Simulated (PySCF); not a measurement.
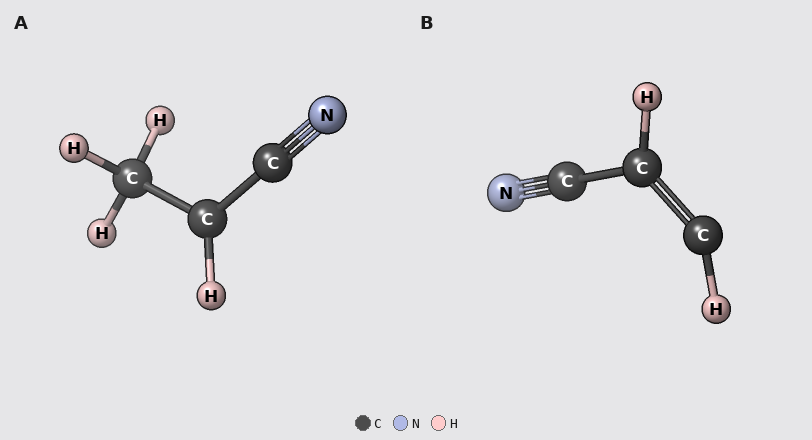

Two related species, optimised with PBE0-D3(BJ)/def2-SVP; properties computed with PySCF 2.14.0. Both: charge 0, doublet.

**What are A and B?**

A is C3H4N (C[CH]C#N), B is C3H2N ([H]/[C]=C\C#N).

Compare them. With UKS B3LYP, IGLO-III on C N, pcH-1 on H, non-relativistic: isotropic g value. With PBE0-D3(BJ)/def2-SVP: mean N–C length (Å).

```csv
quantity,A,B
isotropic g value,2.00301,2.00226
mean N–C length (Å),1.171,1.160
```

Each is one conformer, and no frequency run is at hand to confirm it as a minimum.

Cost: 4 timed runs behind this (inputs of 6 to 8 atoms) took 16 to 25 s of wall time each, on one thread (processor not recorded).
